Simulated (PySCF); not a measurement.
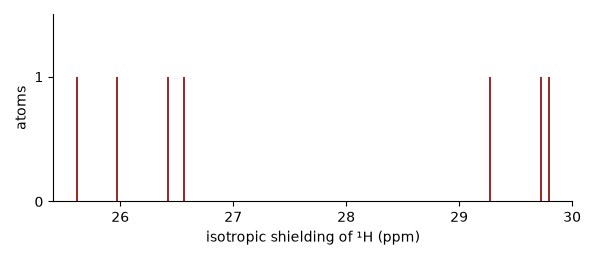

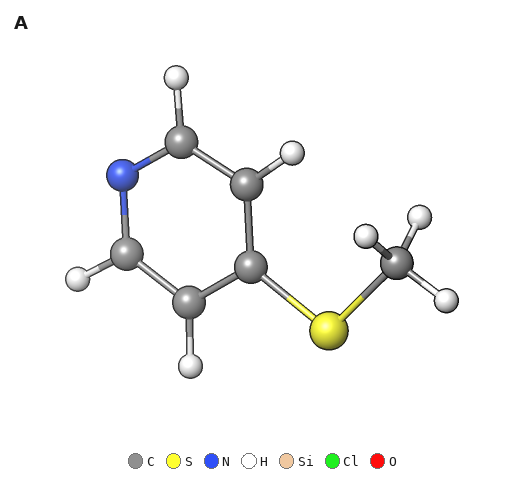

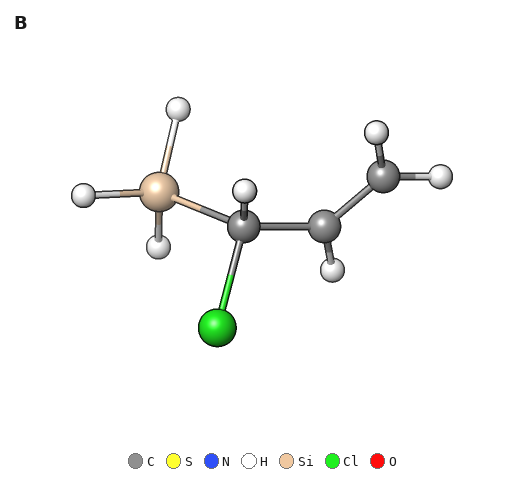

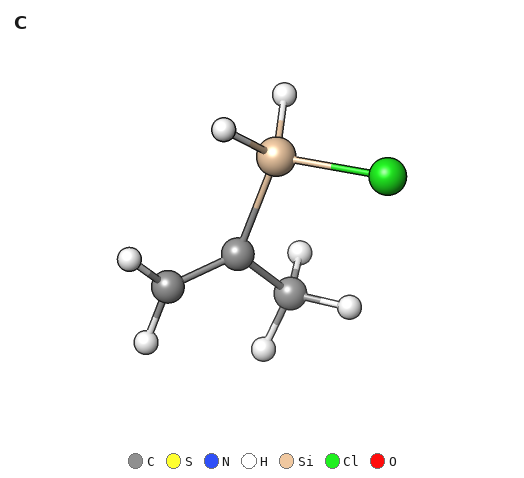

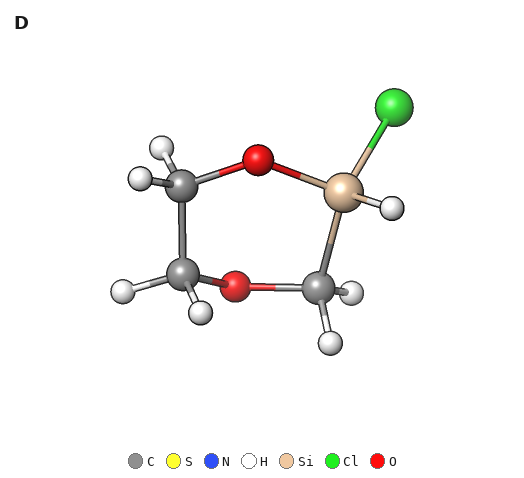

The sticks are computed shieldings of one of the molecules, for one fixed geometry (GFN2-xTB) with near-equal lines merged to their mean. Low shielding means a high chemical shift. Method: GIAO PBE0/pcSseg-1 NMR shielding, non-relativistic, gas phase (PySCF 2.14.0).

Match the spectrum to a structure.

Answer. C, `C=C(C)[SiH2]Cl`. Its 7 H atoms give lines at 25.62, 25.97, 26.43, 26.56, 29.27, 29.73, 29.79 ppm.

The geometry is semi-empirical. Around Si such bond lengths and angles can be off by a tenth of an ångström or more and by several degrees, and values that hang on the shape move with them.

Timing: 4 timed runs behind this (PBE0/pcSseg-1 NMR shielding; inputs of 12 to 15 atoms) took 17 to 41 s of wall time each, on one thread of various Arm Neoverse and Intel Xeon processors. The hosts were shared, so the times are rough.
